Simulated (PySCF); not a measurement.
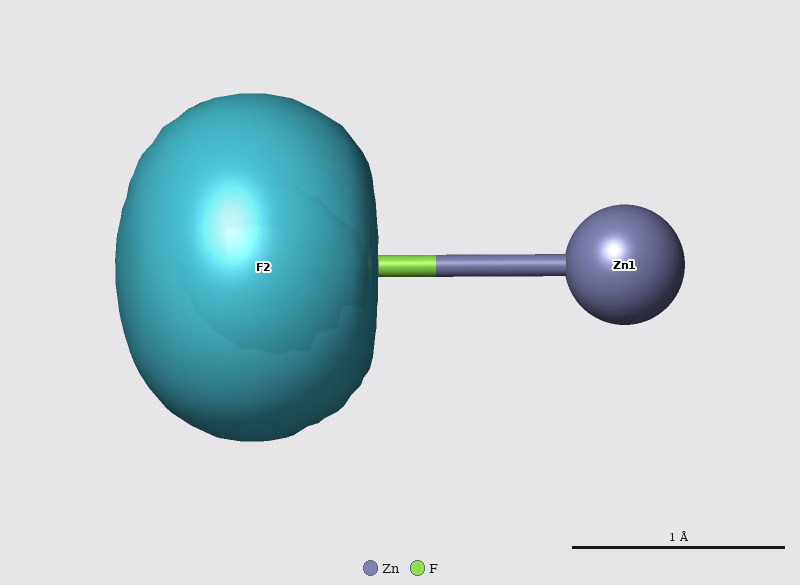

Figure 1: ZnF (charge +1). Isosurface of the electron localisation function at 0.75 (cyan), seen from one side. Only the valence region is drawn (cores and ρ < 0.01 e/Å³ removed).

Method: PBE0/cc-pVDZ(-PP), non-relativistic Hamiltonian with scalar-relativistic core potentials where named, at a bond length of 1.705 Å (PySCF).

> Where are the electrons localised?

The ELF exceeds this value in one region wrapped around F (its valence shell).

Values along some short contacts:
Zn–F (1.70 Å): the ELF peaks at about 0.80 in the valence shell of F, 0.5 Å from its nucleus, and is about 0.15 at the midpoint.
